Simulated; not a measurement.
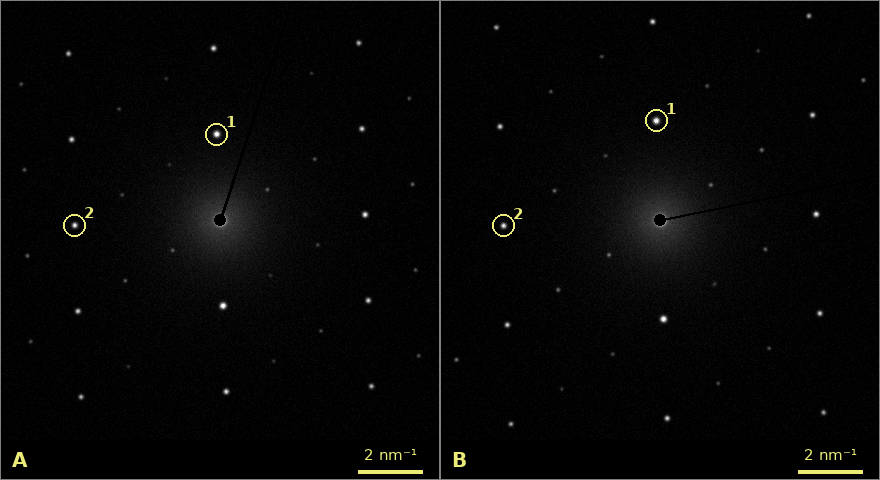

Kinematic electron diffraction patterns (200 kV, B = 0.5 Å², same scale) along [1-10] of the run's own cell, for the start and the end of one relaxation of Rb3H2 with the program, DFT PBE, scalar-relativistic, plane waves, PAW. k mesh 6×6×6. The start is a generated model structure, and the relaxation ends in the nearest stationary point of its symmetry, not necessarily the ground state. Spot 1 is -2 -2 -2 and spot 2 is 1 1 -2 in both.

Start structure:

```
CELL_PARAMETERS angstrom
3.52179 2.03330 6.41018
-3.52179 2.03330 6.41018
0.00000 -4.06661 6.41018
ATOMIC_POSITIONS crystal
Rb 0.05625 0.44375 0.75000
Rb 0.75000 0.05625 0.44375
Rb 0.44375 0.75000 0.05625
Rb 0.94375 0.55625 0.25000
Rb 0.25000 0.94375 0.55625
Rb 0.55625 0.25000 0.94375
H 0.85218 0.85218 0.85218
H 0.64782 0.64782 0.64782
H 0.14782 0.14782 0.14782
H 0.35218 0.35218 0.35218
```

### Which pattern belongs to the start structure, and which to the relaxed one?

B is the start: its cell gives d(1) = 3.205 Å, d(2) = 2.033 Å and an angle of 90.0°. A is the relaxed structure, with d(1) = 3.703 Å (+15.5 %), d(2) = 2.189 Å (+7.7 %) and 90.0°.

### What did the relaxation do to the structure and the energy?

The volume changed by +33.9 % to 36.87 Å³ an atom; with the mean shift removed, the atoms moved by up to 0.43 Å relative to the cell; the space group stayed R-3c (No. 167); the free energy fell by 120 meV an atom. Relaxed cell: a = 8.602 Å, b = 8.602 Å, c = 8.602 Å, α = 52.30°, β = 52.30°, γ = 52.30°.

Run time: the PBE cell relaxation behind this (10 atoms in its input) took 2.8 min on one thread of Intel Xeon Platinum 8488C (Sapphire Rapids), with a peak memory of 0.77 GiB. Launch command: `dft run input.yaml --threads 1 --pin off --max-ram 2560MiB --backend cpu --events-out ev --progress --plain --runs-dir out`. The host was shared, and the program was a development build.
